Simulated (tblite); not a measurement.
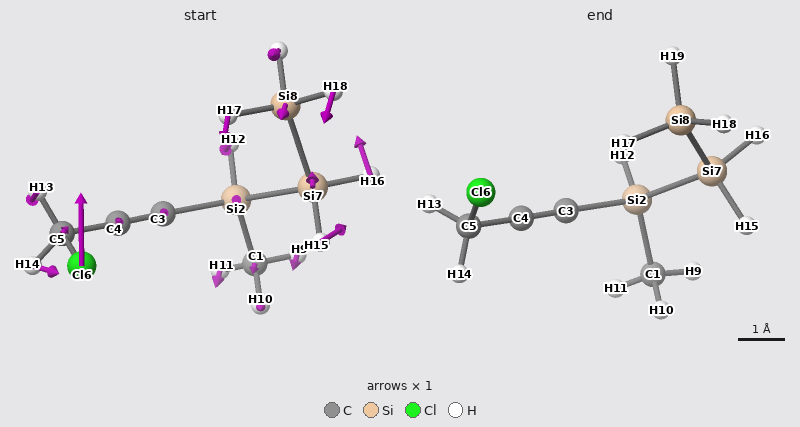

The structure of C4H11ClSi3 before (left) and after (right) a relaxation, at one scale. The purple arrows give the displacements, at their true length.

The picture is a ball-and-stick view, seen from a free direction.

Method: GFN2-xTB geometry optimisation, gas phase (tblite 0.8.0). 

> Summarise the run.

The energy falls by 0.213 eV in 188 geometry steps. Cl6 moves most after the best rigid fit: 1.63 Å. Largest moves by element: Cl 1.63 Å, H 0.99 Å, Si 0.52 Å, C 0.25 Å. Some distances before and after: C1–Si2 1.852 → 1.905 Å, C5–Cl6 1.781 → 1.809 Å, Si2–C3 1.883 → 1.856 Å, Si2–Si7 2.302 → 2.329 Å. Bond angles that change, for instance: Si2–Si7–Si8 105.6° → 116.6°, Si7–Si2–H12 109.2° → 115.8°, H15–Si7–H16 108.4° → 102.6°. Among other motions, groups turn about Si2–Si7 by about 35°, Si7–Si8 by about 25°. The run took 5.2 s on 1 thread of Intel(R) Xeon(R) Processor @ 2.70GHz, with other jobs on the host.
